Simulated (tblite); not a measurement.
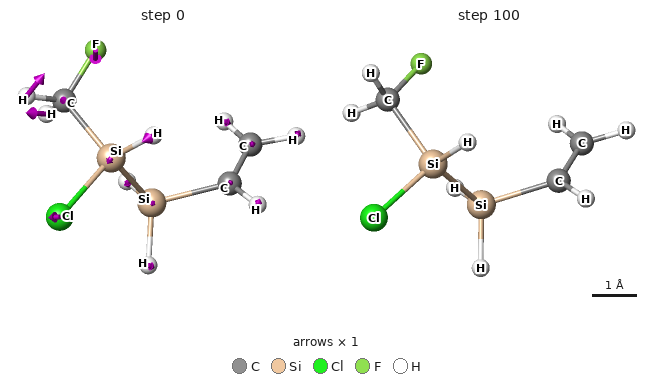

The structure of C₃H₈ClFSi₂ before (left) and after (right) a relaxation, at one scale. The purple arrows give the displacements, at their true length.

Style: ball-and-stick. Shown at a tilt.

The calculation used GFN2-xTB geometry optimisation, gas phase (tblite 0.8.0). 

Describe what moved and what it gained.

After 100 geometry steps the energy has fallen by 0.445 eV. The largest move after the best rigid fit is that of an H atom, 0.73 Å. By element the largest moves are H 0.73 Å, F 0.65 Å, Cl 0.32 Å, Si 0.17 Å, C 0.15 Å. Near-neighbour distances that change, for instance: Si–Si 2.231 → 2.329 Å, C–Si 1.861 → 1.929 Å, Cl–Si 2.100 → 2.037 Å, C–H 1.113 → 1.094 Å. Bond angles that change, for instance: C–C–H 115.7° → 122.7°, C–Si–H 112.4° → 105.7°, F–C–H 112.6° → 106.2°. Among other motions, groups turn about C–Si by about 40°.

The GFN2-xTB geometry optimisation behind this (15 atoms in its input) needed 1.4 s of wall time on one thread of Arm Neoverse N1, with a peak memory of 0.18 GiB. The host was shared with other jobs, which can slow a run.
